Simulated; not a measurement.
**Single-point calculation, with input and output: C2H5ClO2Si**

C2H5ClO2Si, multiplicity 2, set up with UKS BHLYP-d4/aug-pcseg-2.

The geometry comes from this level: PBE0-D4/def2-TZVP.

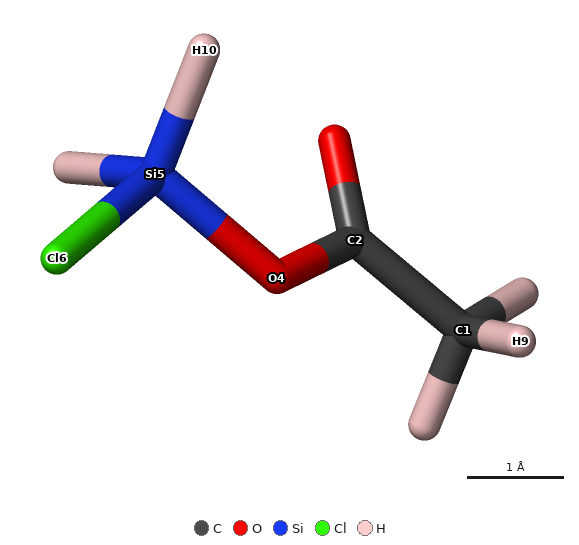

*The input geometry (stick view, seen at a tilt; atoms are numbered from 1 in the order of the input).*

Input file
```yaml
crystal:
  periodic: [false, false, false]
  atoms:
    - {symbol: C, position_ang: [0.133044, -1.981740, -0.127203]}
    - {symbol: C, position_ang: [0.396684, -0.517733, -0.224929]}
    - {symbol: O, position_ang: [1.363861, -0.004786, -0.731956]}
    - {symbol: O, position_ang: [-0.568373, 0.238522, 0.319786]}
    - {symbol: Si, position_ang: [-0.252530, 1.893014, 0.199661]}
    - {symbol: Cl, position_ang: [-1.876407, 2.746553, 1.103543]}
    - {symbol: H, position_ang: [0.948889, -2.537092, -0.582213]}
    - {symbol: H, position_ang: [-0.809615, -2.216179, -0.625623]}
    - {symbol: H, position_ang: [0.021225, -2.262796, 0.921808]}
    - {symbol: H, position_ang: [0.944264, 2.259301, 0.975359]}
    - {symbol: H, position_ang: [-0.235643, 2.325937, -1.207634]}
basis:
  gaussian: {orbitals: aug-pcseg-2}
magnetization: {spin_polarized: true, initial_magnetization: 1}
hamiltonian: {xc: {name: BHLYP}, dispersion: d4}
```

Launched with:
```bash
dft run in.yaml --threads 4 --pin off --events-out ev --progress --plain --max-ram 10444MiB
```

Output
```
Error: a molecule whose nuclei and cores have a total charge of 64 cannot have a net charge of 0 together with 1 unpaired electrons
```

Outcome

- outcome: refused by the program
- hardware: 4 threads of Arm Neoverse V2, 23 GiB of memory available, shared host

What went wrong

A setting was made wrong on purpose: the charge and multiplicity don't fit the number of electrons. The program refused the input: “a molecule whose nuclei and cores have a total charge of 64 cannot have a net charge of 0 together with 1 unpaired electrons”

The run behind this (11 atoms in its input) lasted 0.05 s of wall time on 4 threads of Arm Neoverse V2. The machine was shared, and the program was a development build.
